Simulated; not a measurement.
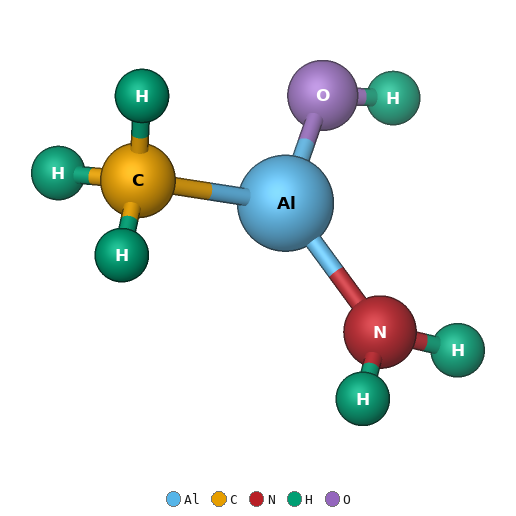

Description:

Formula CH6AlNO. This geometry has Cs symmetry. Coordination: 1 Al trigonal planar; 1 C tetrahedral; 1 N trigonal planar; 1 O bent.

The parts below concern this one geometry. Atoms keep their numbers from picture to picture. Computed geometry: PBE0-D4/def2-TZVP optimisation.

**Shape**

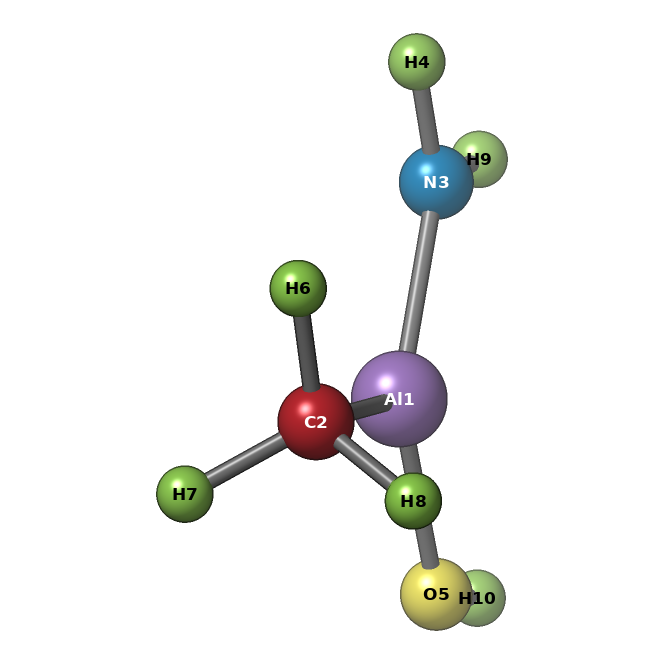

Al1 lies behind C2. The molecule seen a little off the C2–Al1 bond, C2 in front. Depth is shown by fading: the farther an atom, the more it takes the colour of the background.

> What is the torsion angle H6–C2–Al1–O5? The sign is positive where the front bond must turn clockwise to cover the back bond.

179°, antiperiplanar (anti).

**Dipole moment**

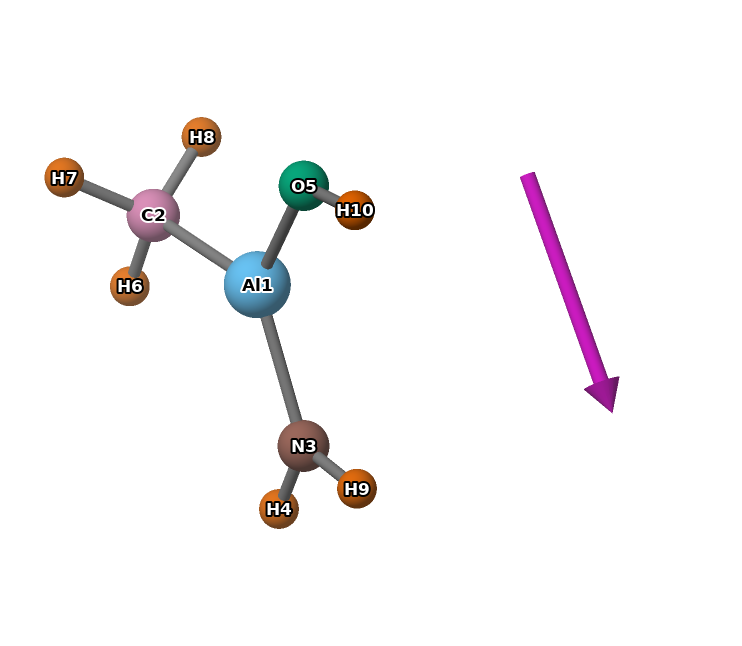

The arrow beside the molecule shows the direction of the dipole moment, from the negative to the positive end (its length means nothing). Level of theory: RKS PBE0-D4/def2-TZVP.

> Estimate the dipole moment.

1.87 D; it points from the side of H7, H8 to the side of H9 (the outermost atoms at the two ends).

**Electronic properties**

Properties computed with CCSD(T)/CBS estimate, frozen core: MP2 correlation extrapolated from def2-TZVPP and def2-QZVPP, CCSD(T) minus MP2 from the smaller set.

> Give the T1 diagnostic at this level.

0.011.

**Charges**

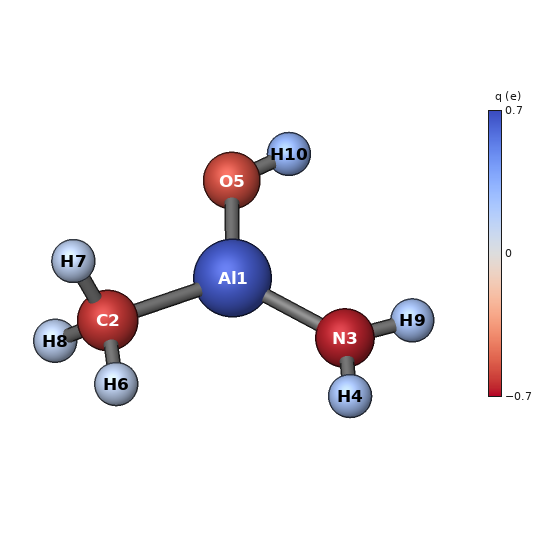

Atoms are coloured by their Mulliken charges. Method: RKS PBE0-D4/def2-TZVP.

> Which atom carries the highest charge (most positive or least negative)?

Al1 (0.65 e).

> And the lowest?

N3 (−0.66 e).

List the Mulliken charges.

```
atom  value (e)
 Al1       0.65
  C2      −0.62
  N3      −0.66
  H4       0.23
  O5      −0.56
  H6       0.14
  H7       0.14
  H8       0.14
  H9       0.23
 H10       0.31
```

Mulliken values depend strongly on the basis set and can even reverse the polarity of a bond.

Time and hardware: one of the runs behind this, the PBE0-D4/def2-TZVP run (10 atoms in its input), took 19 s of wall time on 4 threads (processor not recorded). The program was a development build.
